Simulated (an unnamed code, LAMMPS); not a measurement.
Ga2O3 with crystalline order left by the classical run: Lowdin charge (valence less population).

Computed with the unnamed code: Kohn-Sham DFT, PBE, PAW (set soft_2), plane waves. Run with cutoff 420 eV, 1×1×1 k-mesh, Fermi-Dirac occupations, smearing width 0.05 eV, threads 4, repeats 1×1×1, PAW set soft 2. One k-point samples the zone, so gaps and level spacings can miss the band edges.

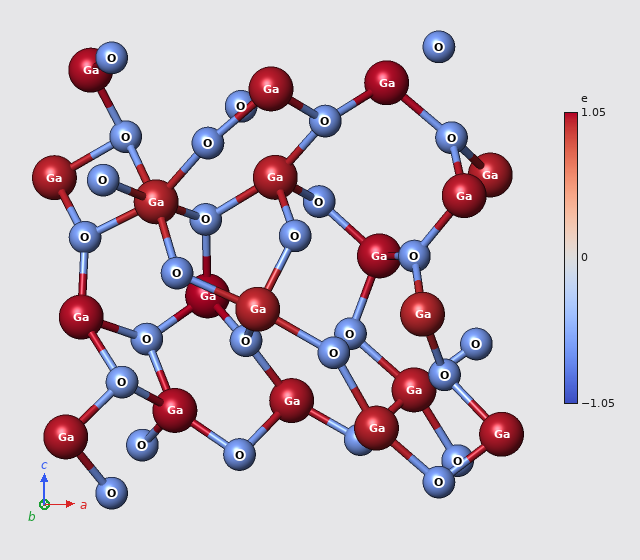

Atoms coloured by Lowdin charge (valence less population). Drawn is a slice 4 Å thick, seen along the normal of the ac plane. Bonds to atoms that aren't drawn are left out.

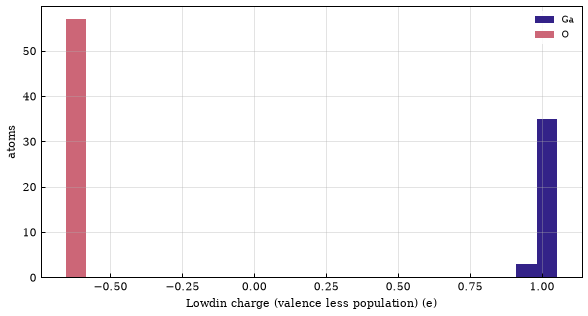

Lowdin charge (valence less population) as a stacked histogram.

Question: What are the main numbers here, and why do they look so?

Of the Lowdin charge (valence less population) by atom, the largest in size is 1.05 e, on Ga1; means by element: Ga 1.00, O -0.63. Electrons move towards the most electronegative element, O, which turns negative.

These charges lack the spilled electrons, 0.026 e an atom on average. Lowdin charge (valence less population) by element, in e:

| element | atoms | mean | spread (r.m.s.) | least | largest |
| --- | --- | --- | --- | --- | --- |
| Ga | 38 | 1.00 | 0.02 | 0.97 | 1.05 |
| O | 57 | -0.63 | 0.01 | -0.66 | -0.59 |

The atoms farthest from the mean of their element:

| atom | x, y, z (Å) | Lowdin charge (valence less population) (e) |
| --- | --- | --- |
| Ga1 | 9.05, 1.64, 9.29 | 1.05 |
| Ga9 | 3.64, 6.92, 4.29 | 1.05 |
| Ga19 | 6.61, 1.08, 3.64 | 0.97 |
| Ga2 | 0.94, 10.05, 8.04 | 0.97 |
| O61 | 1.38, 4.02, 2.49 | -0.59 |
| Ga22 | 7.86, 5.70, 9.50 | 1.04 |
| O54 | 6.32, 6.98, 6.54 | -0.66 |
| Ga13 | 8.54, 3.13, 4.15 | 0.98 |

Wall times in the study that this comes from, which may hold more runs than are used here (Ga2O3, 95 atoms), on shared hosts:

| program | run | level | k-mesh | cutoff | hardware | wall time |
| --- | --- | --- | --- | --- | --- | --- |
| unnamed code | SCF and DOS | PBE | 1×1×1 | 420 eV | 4 threads of Intel Xeon Platinum 8375C at 2.90GHz (Ice Lake) | 16 s |
| unnamed code | SCF and DOS | HSE06 | 1×1×1 | 420 eV | 4 threads of Intel Xeon Platinum 8375C at 2.90GHz (Ice Lake) | 5.1 min |
| unnamed code | SCF and DOS | r2SCAN | 1×1×1 | 500 eV | 4 threads of Intel Xeon Platinum 8375C at 2.90GHz (Ice Lake) | 36 s |
| unnamed code | SCF and DOS | LDA | 1×1×1 | 420 eV | 4 threads of Intel Xeon Platinum 8375C at 2.90GHz (Ice Lake) | 16 s |
| unnamed code | SCF and DOS | PBE0 | 1×1×1 | 420 eV | 4 threads of Intel Xeon Platinum 8375C at 2.90GHz (Ice Lake) | 5.6 min |
| unnamed code | SCF and DOS | PBEsol | 1×1×1 | 420 eV | 4 threads of Intel Xeon Platinum 8375C at 2.90GHz (Ice Lake) | 17 s |
| unnamed code | SCF and DOS (altered settings) | PBE | 1×1×1 | 549.7 eV | 4 threads of Intel Xeon Platinum 8375C at 2.90GHz (Ice Lake) | 22 s |

[Hosts, paths, dates, database ids (printed as entryN), source tags and the programs' standing remarks are cut or masked in the printed files.]
